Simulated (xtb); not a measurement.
# Run report: CH4NPSi, geometry relaxation (part 1 of 3)

CH4NPSi, SMILES N#C[SiH2]P, computed with GFN2-xTB (xtb 6.7.1).

The geometry: force field.

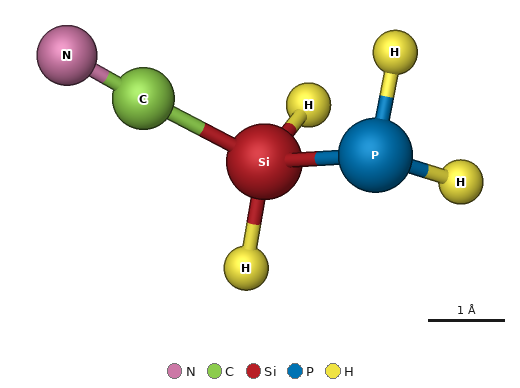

**Figure 1.** The input geometry (ball-and-stick view, seen at a tilt). Bond lengths as drawn: C–N 1.22 Å, C–Si 1.90 Å, H–P 1.39 to 1.43 Å, H–Si 1.49 to 1.50 Å and P–Si 2.15 Å.

**Input (geom.xyz)**
```
8
CH4NPSi
N      2.11050    -0.62170     2.15920
C      1.31300    -0.12140     1.38180
Si     0.09390     0.62260     0.12870
P     -1.31350    -0.88230    -0.47940
H      0.81970     1.04710    -1.11910
H     -0.61180     1.80600     0.68900
H     -0.48380    -1.72560    -1.20230
H     -1.83590    -0.18190    -1.61370
```

Launched with:
```bash
xtb geom.xyz --json --ohess --gfn 2 > out.txt 2> xtb.err
```

**Log**
```
* xtb version 6.7.1
   ID    Z sym.   atoms
    1    7 N      1
    2    6 C      2
    3   14 Si     3
    4   15 P      4
    5    1 H      5-8

           -------------------------------------------------
          |                Calculation Setup                |
           -------------------------------------------------

          program call               : xtb geom.xyz --json --ohess --gfn 2
          coordinate file            : geom.xyz
          omp threads                :                     1

           -------------------------------------------------
          |                 G F N 2 - x T B                 |
           -------------------------------------------------

      * Hamiltonian:
        H0-scaling (s, p, d)           1.850000    2.230000    2.230000
        zeta-weighting                 0.500000
      * Dispersion:
        s8                             2.700000
        a1                             0.520000
        a2                             5.000000
        s9                             5.000000
      * Repulsion:
        kExp                           1.500000    1.000000
        rExp                           1.000000
      * Coulomb:
        alpha                          2.000000
        third order                    shell-resolved
        anisotropic                    true
        a3                             3.000000
        a5                             4.000000
        cn-shift                       1.200000
        cn-exp                         4.000000
        max-rad                        5.000000

          ...................................................
          :                      SETUP                      :
          :.................................................:
          :  # basis functions                  32          :
          :  # atomic orbitals                  30          :
          :  # shells                           14          :
          :  # electrons                        22          :
          :  max. iterations                   250          :
          :  Hamiltonian                  GFN2-xTB          :
          :  restarted?                      false          :
          :  GBSA solvation                  false          :
          :  PC potential                    false          :
          :  electronic temp.          300.0000000     K    :
          :  accuracy                    1.0000000          :
          :  -> integral cutoff          0.2500000E+02      :
          :  -> integral neglect         0.1000000E-07      :
          :  -> SCF convergence          0.1000000E-05 Eh   :
          :  -> wf. convergence          0.1000000E-03 e    :
          :  Broyden damping             0.4000000          :
          :  net charge                          0          :
          :  unpaired electrons                  0          :
          ...................................................

 iter      E             dE          RMSdq      gap      omega  full diag
   1    -11.2894034 -0.112894E+02  0.758E+00    4.10       0.0  T
   2    -11.3161974 -0.267940E-01  0.449E+00    3.77       1.0  T
   3    -11.3100181  0.617935E-02  0.365E+00    3.36       1.0  T
   4    -11.3774129 -0.673948E-01  0.174E+00    3.07       1.0  T
   5    -11.3851602 -0.774732E-02  0.711E-01    3.03       1.0  T
   6    -11.3852043 -0.441073E-04  0.500E-01    3.15       1.0  T
   7    -11.3855046 -0.300301E-03  0.219E-01    3.11       1.0  T
   8    -11.3855374 -0.328002E-04  0.625E-02    3.11       1.0  T
   9    -11.3855395 -0.212248E-05  0.206E-02    3.11       1.7  T
  10    -11.3855401 -0.588997E-06  0.669E-03    3.11       5.3  T
  11    -11.3855401 -0.158128E-07  0.278E-03    3.11      12.7  T
  12    -11.3855401 -0.107903E-07  0.970E-04    3.11      36.5  T
  13    -11.3855401 -0.353694E-09  0.264E-04    3.11     133.7  T

   *** convergence criteria satisfied after 13 iterations ***

         #    Occupation            Energy/Eh            Energy/eV
      -------------------------------------------------------------
         1        2.0000           -0.7653886             -20.8273
       ...           ...                  ...                  ...
         5        2.0000           -0.4856562             -13.2154
         6        2.0000           -0.4826637             -13.1339
         7        2.0000           -0.4808079             -13.0834
         8        2.0000           -0.4631365             -12.6026
         9        2.0000           -0.4515702             -12.2879
        10        2.0000           -0.4293494             -11.6832
        11        2.0000           -0.3985019             -10.8438 (HOMO)
        12                         -0.2842298              -7.7343 (LUMO)
        13                         -0.2785731              -7.5804
        14                         -0.2328191              -6.3353
        15                         -0.2062868              -5.6133
        16                         -0.1939681              -5.2781
       ...                                ...                  ...
        30                          1.1180121              30.4227
      -------------------------------------------------------------
                  HL-Gap            0.1142721 Eh            3.1095 eV
             Fermi-level           -0.3413659 Eh           -9.2890 eV

 SCC (total)                   0 d,  0 h,  0 min,  0.004 sec
 SCC setup                      ...        0 min,  0.000 sec (  1.600%)
 Dispersion                     ...        0 min,  0.000 sec (  0.798%)
 classical contributions        ...        0 min,  0.000 sec (  0.325%)
 integral evaluation            ...        0 min,  0.001 sec ( 14.563%)
 iterations                     ...        0 min,  0.002 sec ( 57.215%)
 molecular gradient             ...        0 min,  0.001 sec ( 24.015%)
 printout                       ...        0 min,  0.000 sec (  1.263%)

         :::::::::::::::::::::::::::::::::::::::::::::::::::::
         ::                     SUMMARY                     ::
         :::::::::::::::::::::::::::::::::::::::::::::::::::::
         :: total energy             -11.268894598680 Eh    ::
         :: gradient norm              0.204242657592 Eh/a0 ::
         :: HOMO-LUMO gap              3.109503437399 eV    ::
         ::.................................................::
         :: SCC energy               -11.385536559095 Eh    ::
         :: -> isotropic ES            0.020776547944 Eh    ::
         :: -> anisotropic ES         -0.000809163751 Eh    ::
         :: -> anisotropic XC          0.020989607184 Eh    ::
         :: -> dispersion             -0.005012453871 Eh    ::
         :: repulsion energy           0.116641960415 Eh    ::
         :: add. restraining           0.000000000000 Eh    ::
         :: total charge              -0.000000000000 e     ::
         :::::::::::::::::::::::::::::::::::::::::::::::::::::

      -----------------------------------------------------------
     |                   =====================                   |
     |                        A N C O P T                        |
     |                   =====================                   |
     |               Approximate Normal Coordinate               |
     |                Rational Function Optimizer                |
      -----------------------------------------------------------
      -----------------------------------------------------------
     |                   =====================                   |
     |                        A N C O P T                        |
     |                   =====================                   |
     |               Approximate Normal Coordinate               |
     |                Rational Function Optimizer                |
      -----------------------------------------------------------

          ...................................................
          :                      SETUP                      :
          :.................................................:
          :   optimization level            normal          :
          :   max. optcycles                   200          :
          :   ANC micro-cycles                  20          :
          :   degrees of freedom                18          :
          :.................................................:
          :   RF solver                   davidson          :
          :   write xtbopt.log                true          :
          :   linear?                        false          :
          :   energy convergence         0.5000000E-05 Eh   :
          :   grad. convergence          0.1000000E-02 Eh/α :
          :   maxmium RF displ.          1.0000000          :
          :   Hlow (freq-cutoff)         0.1000000E-01      :
          :   Hmax (freq-cutoff)         5.0000000          :
          :   S6 in model hess.         20.0000000          :
          ...................................................

generating ANC from exact Hessian ...
Using Lindh-Hessian (1995)
 Shifting diagonal of input Hessian by    1.0350581852286538E-002
 Lowest  eigenvalues of input Hessian
    0.000000    0.010000    0.000000    0.000000    0.000000    0.000000
    0.000000    0.010506    0.012550    0.013546    0.015001    0.017055
    0.022048    0.026465    0.028002    0.044408    0.152375    0.160979
 Highest eigenvalues
    0.334128    0.499080    0.536630    0.571210    0.691819    1.995288

........................................................................
.............................. CYCLE    1 ..............................
........................................................................

 iter      E             dE          RMSdq      gap      omega  full diag
   1    -11.3855401 -0.113855E+02  0.141E-04    3.11       0.0  T
   2    -11.3855401  0.127898E-11  0.910E-05    3.11     388.6  T
   3    -11.3855401 -0.241922E-10  0.645E-05    3.11     547.9  T
     SCC iter.                  ...        0 min,  0.001 sec
     gradient                   ...        0 min,  0.001 sec
 * total energy  :   -11.2688946 Eh     change       -0.9198331E-10 Eh
   gradient norm :     0.2042439 Eh/α   predicted     0.0000000E+00 (-100.00%)
   displ. norm   :     0.3739223 α      lambda       -0.3705238E-01
   maximum displ.:     0.1929582 α      in ANC's #8, #13, #9, ...

........................................................................
.............................. CYCLE    2 ..............................
........................................................................

 iter      E             dE          RMSdq      gap      omega  full diag
   1    -11.4423706 -0.114424E+02  0.110E+00    3.71       0.0  T
   2    -11.4426610 -0.290417E-03  0.653E-01    3.70       1.0  T
   3    -11.4424654  0.195613E-03  0.345E-01    3.69       1.0  T
   4    -11.4426663 -0.200860E-03  0.194E-01    3.69       1.0  T
   5    -11.4427149 -0.486795E-04  0.911E-02    3.70       1.0  T
   6    -11.4427486 -0.336569E-04  0.445E-02    3.70       1.0  T
   7    -11.4427505 -0.193982E-05  0.969E-03    3.71       3.6  T
   8    -11.4427506 -0.248341E-07  0.428E-03    3.71       8.3  T
   9    -11.4427506 -0.274511E-08  0.177E-03    3.71      20.0  T
  10    -11.4427506 -0.171674E-08  0.516E-04    3.71      68.5  T
  11    -11.4427506 -0.285674E-10  0.135E-04    3.71     262.5  T
     SCC iter.                  ...        0 min,  0.001 sec
     gradient                   ...        0 min,  0.001 sec
 * total energy  :   -11.2859397 Eh     change       -0.1704508E-01 Eh
   gradient norm :     0.0310083 Eh/α   predicted    -0.2111648E-01 (  23.89%)
   displ. norm   :     0.2734697 α      lambda       -0.3298798E-02
   maximum displ.:     0.1589374 α      in ANC's #4, #9, #3, ...

........................................................................
.............................. CYCLE    3 ..............................
........................................................................

 iter      E             dE          RMSdq      gap      omega  full diag
   1    -11.4495935 -0.114496E+02  0.724E-01    3.78       0.0  T
   2    -11.4496337 -0.402330E-04  0.456E-01    3.81       1.0  T
   3    -11.4496229  0.108638E-04  0.103E-01    3.84       1.0  T
   4    -11.4496310 -0.808779E-05  0.656E-02    3.83       1.0  T
   5    -11.4496400 -0.906843E-05  0.308E-02    3.83       1.1  T
   6    -11.4496443 -0.426053E-05  0.139E-02    3.83       2.5  T
   7    -11.4496444 -0.124947E-06  0.447E-03    3.83       7.9  T
   8    -11.4496444 -0.880067E-08  0.168E-03    3.83      21.1  T
   9    -11.4496444 -0.476474E-09  0.410E-04    3.83      86.3  T
  10    -11.4496444 -0.420251E-10  0.254E-04    3.83     139.0  T
     SCC iter.                  ...        0 min,  0.001 sec
     gradient                   ...        0 min,  0.001 sec
 * total energy  :   -11.2876964 Eh     change       -0.1756767E-02 Eh
   gradient norm :     0.0127431 Eh/α   predicted    -0.1772753E-02 (   0.91%)
   displ. norm   :     0.1646087 α      lambda       -0.6196278E-03
   maximum displ.:     0.1108261 α      in ANC's #5, #3, #6, ...

........................................................................
.............................. CYCLE    4 ..............................
........................................................................

 iter      E             dE          RMSdq      gap      omega  full diag
   1    -11.4470108 -0.114470E+02  0.457E-01    3.83       0.0  T
   2    -11.4470270 -0.162246E-04  0.279E-01    3.85       1.0  T
   3    -11.4470305 -0.349371E-05  0.583E-02    3.87       1.0  T
   4    -11.4470305  0.674717E-07  0.222E-02    3.86       1.6  T
   5    -11.4470297  0.804069E-06  0.180E-02    3.86       2.0  T
   6    -11.4470312 -0.149431E-05  0.314E-03    3.86      11.3  T
   7    -11.4470312 -0.804887E-09  0.261E-03    3.86      13.6  T
   8    -11.4470312 -0.517041E-08  0.129E-03    3.86      27.4  T
   9    -11.4470312 -0.431584E-09  0.409E-04    3.86      86.5  T
  10    -11.4470312 -0.700702E-10  0.133E-04    3.86     264.9  T
     SCC iter.                  ...        0 min,  0.001 sec
     gradient                   ...        0 min,  0.001 sec
 * total energy  :   -11.2877552 Eh     change       -0.5879383E-04 Eh
   gradient norm :     0.0142167 Eh/α   predicted    -0.3182082E-03 ( 441.23%)
   displ. norm   :     0.0765433 α      lambda       -0.3129343E-03
   maximum displ.:     0.0491552 α      in ANC's #5, #1, #7, ...
```

Run time: the xtb run behind this (8 atoms in its input) took 0.19 s on one thread of AMD EPYC 9R45 (Zen 5). The host was shared, so the time is rough.
